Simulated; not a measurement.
**Run report: SnH₃BrO, single-point calculation**

System: SnH₃BrO, SMILES [OH][SnH2][Br].
Method: BHLYP/def2-SVPD, RKS, core potentials def2-SVPD.

The geometry comes from this level: PBE0-D4/def2-TZVP.

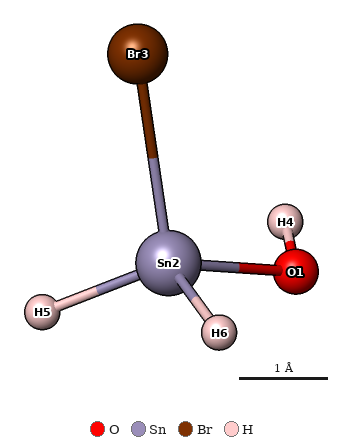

**Figure 1.** The structure (ball-and-stick view, seen at a tilt; atoms are numbered from 1 in the order of the input). Sticks mark near contacts.

Input file:
```yaml
crystal:
  periodic: [false, false, false]
  atoms:
    - {symbol: O, position_ang: [-1.483500, -0.348600, -0.301400]}
    - {symbol: Sn, position_ang: [0.264900, 0.377500, 0.179400]}
    - {symbol: Br, position_ang: [1.773200, -1.551300, 0.571800]}
    - {symbol: H, position_ang: [-1.448300, -0.995000, -1.010800]}
    - {symbol: H, position_ang: [0.926600, 1.252100, -1.122400]}
    - {symbol: H, position_ang: [0.009200, 1.201200, 1.637100]}
basis:
  gaussian:
    orbitals: def2-SVPD
hamiltonian:
  xc: {name: BHLYP}
accuracy: high
output: {orbitals: {seedname: orbitals}}
```

Run on 1 thread of Arm Neoverse V1, 24 GiB of memory available, shared host.

Command:
```bash
dft run in.yaml --threads 1 --pin off --max-ram 2610MiB --events-out events.jsonl --progress --plain --runs-dir runs
```

What the program printed:
```
Functional definition: BHLYP
  name "BHLYP"
  parameter a = 0.5
  exchange = (1 - a)*b88_x + a*exact_x
  correlation = lyp_c
2452 factors; integrals over basis functions are off by at most 4.6e-9 eV
mean field evaluation 1: about -77957.1169 eV, gradient 4.9e1 eV
mean field evaluation 2: about -77950.6739 eV, gradient 7.6e1 eV
mean field evaluation 4: about -77961.5649 eV, gradient 2.5e0 eV
mean field evaluation 8: about -77961.7126 eV, gradient 2.4e-1 eV
mean field evaluation 16: about -77961.7127 eV, gradient 3.0e-5 eV
mean field -77961.71274087 eV, -2865.0400988802 hartree, gradient 6.5e-8 eV, S^2 0.000000; 0 other end points of the search recorded, 0 dependent functions left out
reference -77961.71276762 eV, -2865.0400998630 hartree; 34, 34 occupied and 86, 86 virtual orbitals, 2452 factors
Total energy: -77961.71276762 eV, -2865.0400998630 hartree
```

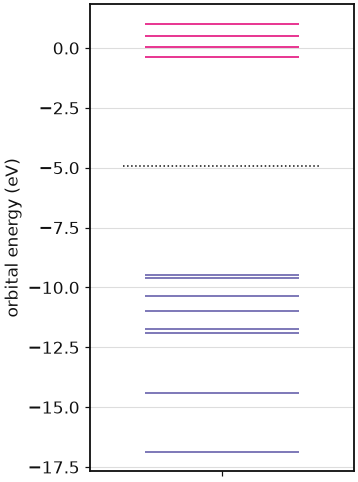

**Figure 2.** Orbital energies near the frontier; the dotted line parts filled from empty levels, and levels within 0.02 eV of each other stand side by side. Highest filled −9.50 eV, lowest empty −0.39 eV, 9.11 eV apart.

Key numbers:

| quantity | value |
| --- | --- |
| outcome | converged |
| total energy | −2865.040100 hartree |
| basis functions | 120 |
| SCF solution under orbital rotations | stable |
| HOMO | −9.50 eV |
| LUMO | −0.39 eV |
| wall time | 17 s |
| peak memory | 0.5 GiB |
